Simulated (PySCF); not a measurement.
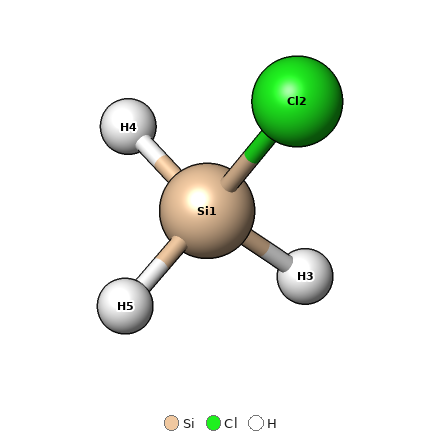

SiH₃Cl, SMILES [SiH3]Cl. Vertical core-electron binding energies by ΔSCF (SCAN, unc-def2-TZVP on the ionised atom, pcseg-1 elsewhere, spin-free X2C; PySCF, at a PBE0-D3(BJ)/def2-SVP geometry (no frequency check)), gas phase, against the vacuum level. One atom of each kind was ionised; within a panel, areas follow the number of like atoms and 2j + 1 (2p levels are split by first-order spin-orbit coupling, an approximation), Gaussians of 0.8 eV full width. Only the regions named are shown. Lines closer than the width merge in the curve.

Predict the Si 2p photoelectron lines.

Answer.
| level | atoms | binding energy (eV) |
| --- | --- | --- |
| Si 2p1/2 | Si1 | 108.8 |
| Si 2p3/2 | Si1 | 108.2 |

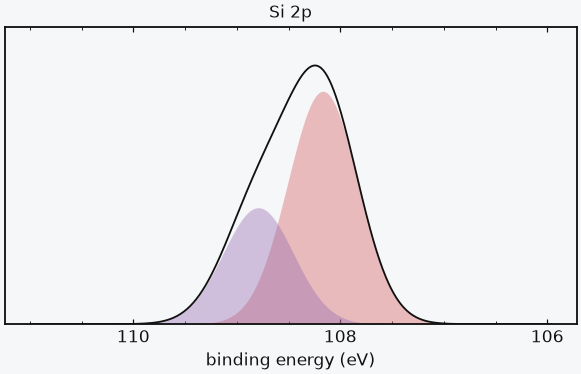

Timing: the PySCF run behind this (5 atoms in its input) took 8.6 s of wall time on one thread of Arm Neoverse N1, with a peak memory of 0.38 GiB. The host was shared, so the time is rough.
